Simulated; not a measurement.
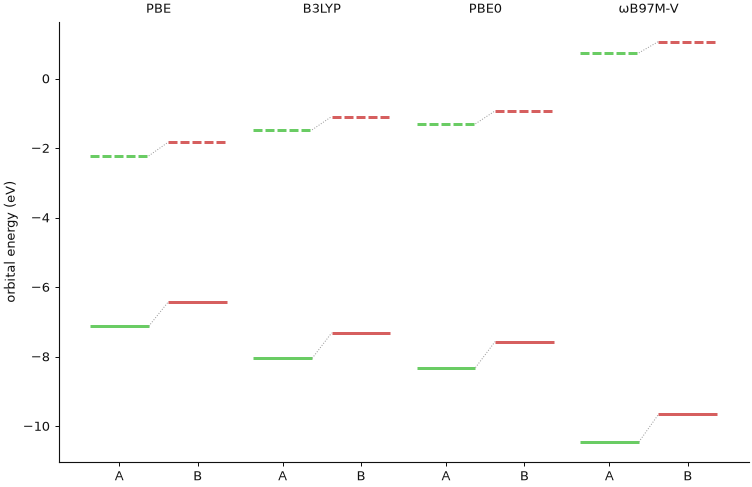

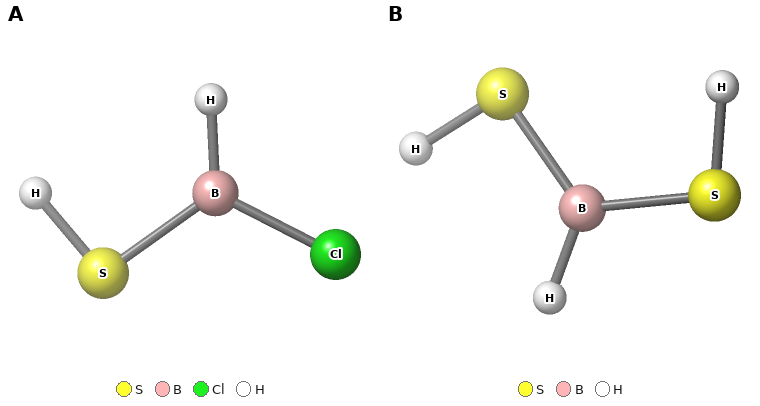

One change: A, BH₂SCl (SMILES SBCl), becomes B, BH₃S₂ (SMILES SBS). Cl on B is replaced by SH. HOMO (solid) and LUMO (dashed) computed in def2-TZVPP at PBE0-D4/def2-TZVP geometries, both minima by their frequencies, gas phase. Empty levels above zero depend strongly on the basis.

### What does the change do to HOMO and LUMO?

PBE: the HOMO rises by 0.70 eV, the LUMO rises by 0.40 eV, and the separation goes from 4.90 to 4.60 eV. B3LYP: the HOMO rises by 0.74 eV, the LUMO rises by 0.38 eV, and the separation goes from 6.58 to 6.23 eV. PBE0: the HOMO rises by 0.75 eV, the LUMO rises by 0.37 eV, and the separation goes from 7.02 to 6.64 eV. ωB97M-V: the HOMO rises by 0.79 eV, the LUMO rises by 0.33 eV, and the separation goes from 11.20 to 10.73 eV.

### Do the functionals agree on the effect?

They agree on the direction for both levels; the HOMO shift lies between 0.70 and 0.79 eV and the LUMO shift between 0.33 and 0.40 eV, while the separations themselves differ by up to 6.3 eV between functionals.
